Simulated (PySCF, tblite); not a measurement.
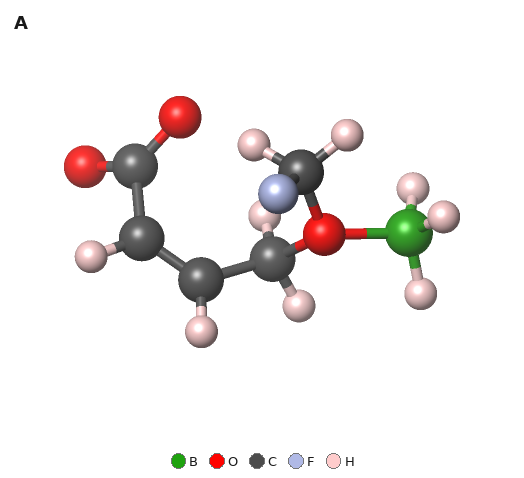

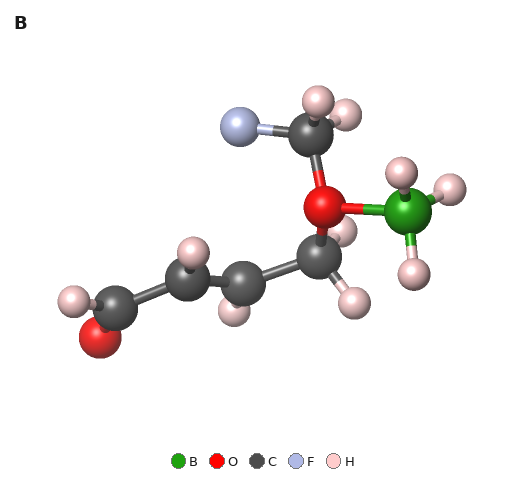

Two related species, optimised with GFN2-xTB; properties computed with PySCF 2.14.0. A: charge −1, singlet. B: charge 0, singlet.

Question. Identify both.

Answer. A is C5H9BFO3(-) ([BH3-][O+](CF)C/C=C\C(=O)[O-]), B is C5H10BFO2 ([BH3-][O+](CF)C/C=C/C=O).

Compare them. With PBE0/pcSseg-1: HOMO energy (Kohn–Sham orbital) (eV), shielding of B (ppm), Hirshfeld charge of B (e), IAO charge of B (e). With GFN2-xTB: mean B–H length (Å), mean B–O length (Å).

```json
{"quantity": "HOMO energy (Kohn–Sham orbital) (eV)", "A": "−2.38", "B": "−7.74"}
{"quantity": "shielding of B (ppm)", "A": "103.8", "B": "97.9"}
{"quantity": "Hirshfeld charge of B (e)", "A": "−0.08", "B": "−0.05"}
{"quantity": "IAO charge of B (e)", "A": "−0.32", "B": "−0.30"}
{"quantity": "mean B–H length (Å)", "A": "1.192", "B": "1.184"}
{"quantity": "mean B–O length (Å)", "A": "1.630", "B": "1.692"}
```

Each is one conformer, and GFN2-xTB frequency runs at these geometries show minima.

The geometry is semi-empirical. Around B such bond lengths and angles can be off by a tenth of an ångström or more and by several degrees, and values that hang on the shape move with them.

Wall time of the runs with 19 atoms in the input: PBE0/pcSseg-1 NMR shielding in PySCF (2 runs), 46 s to 2.1 min each. They ran on one thread of Intel Xeon or Intel Xeon at 2.5 GHz. The times give a sense of scale. The hosts were shared with other jobs.
